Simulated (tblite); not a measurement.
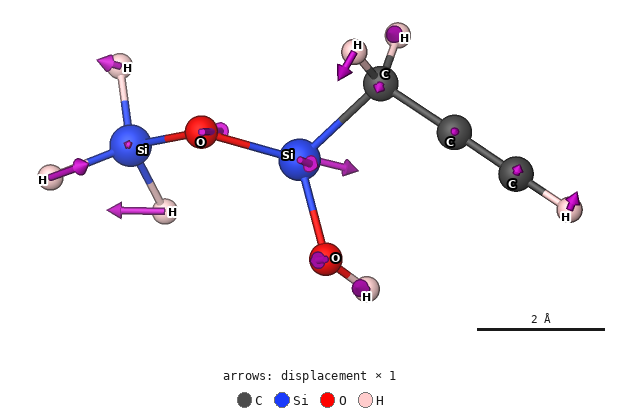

This is a relaxation of C3H8O2Si2. The starting structure is drawn; purple arrows show the displacements, at their true length. The two geometries are superimposed by the best rigid fit.

A ball-and-stick model, seen at a tilt.

Method: GFN2-xTB geometry optimisation, gas phase in tblite 0.8.0. 

What happened in the run?

Answer. The atom that moves furthest after the best rigid fit is an O atom (1.26 Å). Largest moves by element: O 1.26 Å, H 0.97 Å, Si 0.53 Å, C 0.20 Å. Near-neighbour distances that change, for instance: Si–Si 2.781 → 3.140 Å, O–Si 1.735 → 1.626 Å, O–Si 1.711 → 1.613 Å, H–Si 1.491 → 1.461 Å. Bond angles that change, for instance: Si–O–Si 108.0° → 152.2°, O–Si–H 110.2° → 102.5°, Si–O–H 113.2° → 120.2°. Among other motions, groups turn about O–Si by about 85°, O–Si by about 75°, O–Si by about 45°. The energy falls by 1.104 eV in 81 geometry steps.

The GFN2-xTB geometry optimisation behind this (15 atoms in its input) took 0.96 s on one thread of Arm Neoverse N1, with a peak memory of 0.18 GiB. The host was shared with other jobs, which can slow a run.
